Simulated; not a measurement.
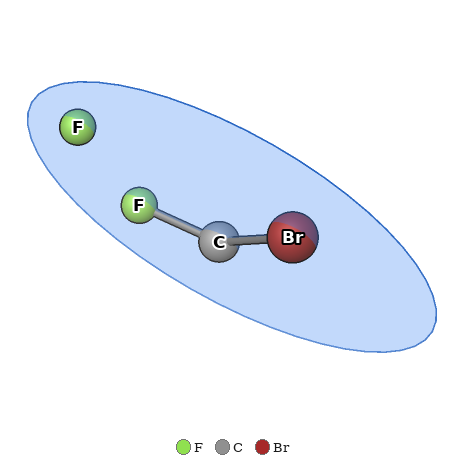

All proper rotation axes (lines) and mirror planes (discs) of the structure are drawn in. Distant atoms are faded towards the background colour. State: charge +1, singlet. Computed geometry: PBE0-D4/def2-TZVP optimisation. No frequency run is at hand to confirm it as a minimum.

Q: Name the symmetry elements and the point group.

A: It has 1 mirror plane. Point group Cs. The group has 2 operations. The geometry is achiral, and symmetry allows a dipole moment.

Timing: a run of the PBE0-D4/def2-TZVP calculation behind this (4 atoms in its input) needed 29 s of wall time on 2 threads of Arm Neoverse V2. The host was shared, and the program was a development build.
